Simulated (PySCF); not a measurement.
## Electronic structure of C3H10F2N2Si (SMILES CN[Si](F)(F)N(C)C) in real space

```xyz
18

C     2.9646    0.3329   -0.2018
N     1.5775    0.3727   -0.6151
Si    0.3985   -0.7850   -0.2168
F     0.3930   -2.1572   -1.0546
F     0.8087   -1.3522    1.2307
N    -1.1501   -0.1052   -0.3789
C    -1.4799    1.2225    0.0855
C    -2.3238   -0.8852   -0.6972
H     3.0399   -0.2365    0.7200
H     3.6039   -0.1388   -0.9536
H     3.3255    1.3471   -0.0207
H     1.4392    0.9391   -1.4362
H    -2.0619    1.7476   -0.6776
H    -0.5700    1.7793    0.2873
H    -2.0766    1.1782    1.0028
H    -2.9516   -1.0289    0.1888
H    -2.9149   -0.3673   -1.4579
H    -2.0309   -1.8567   -1.0812
```

Geometry: GFN2-xTB.

Computed with PBE0/pcSseg-1, SCF density, gas phase, non-relativistic (PySCF 2.14.0).

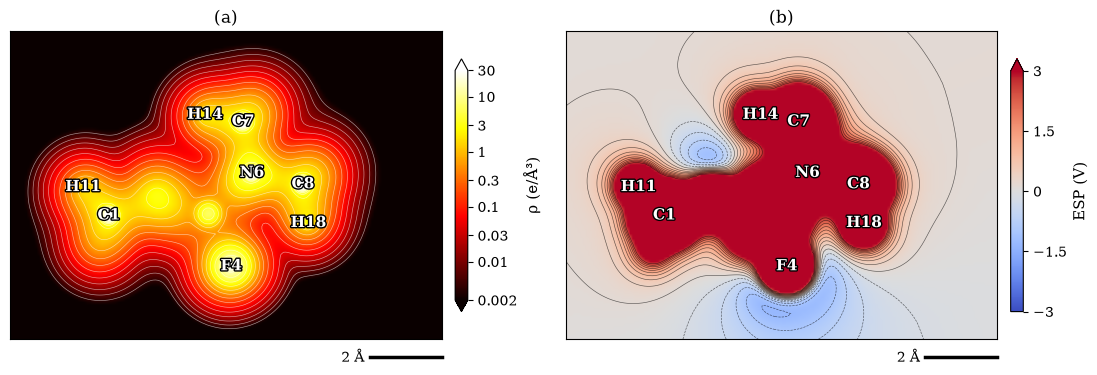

Figure 1. (a) total electron density; (b) molecular electrostatic potential on the plane of atoms N6, C8 and H18.

### Interpret the plot.

- The plane passes through C, F, N and H nuclei.
- C–N (1.44 Å): the density is about 1.9 e/Å³ at the midpoint.
- C–H (1.08 Å): ρ is about 2 e/Å³ halfway.
- In this plane, outside the dense part of the molecule, the potential is most negative (−1.3 V) near F4.

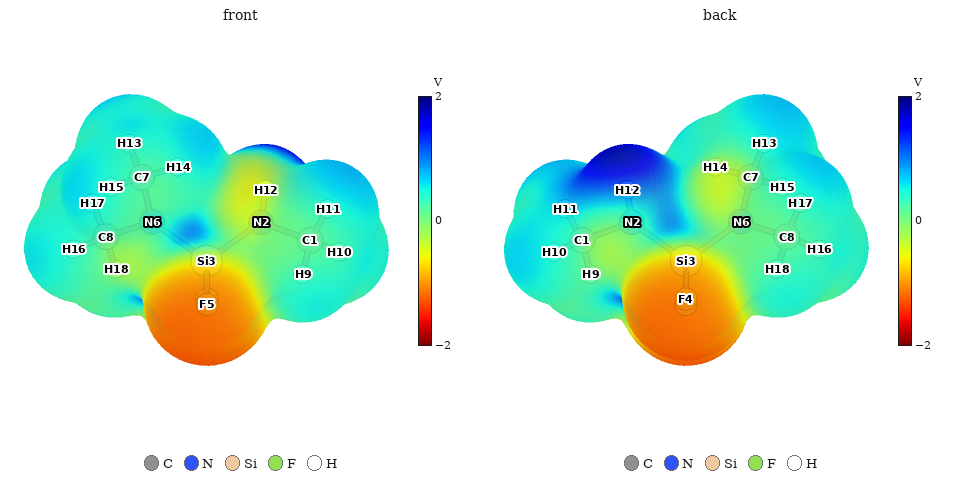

Figure 2. The molecular electrostatic potential painted on the density surface at 0.002 e/bohr³, seen from the front and from behind; the colour scale runs from red (negative) to blue (positive).

### Describe the electrostatic potential map.

The most negative region (about −1.3 V) lies over F4 and F5, the most positive (about +1.7 V) over H12.

### What dipole moment does the calculation give?

Its dipole moment is 2.84 D.

The PBE0/pcSseg-1 NMR shielding run behind this (18 atoms in its input) took 60 s of wall time on one thread of Arm Neoverse N1, with a peak memory of 0.85 GiB. The host was shared, so the time is rough.
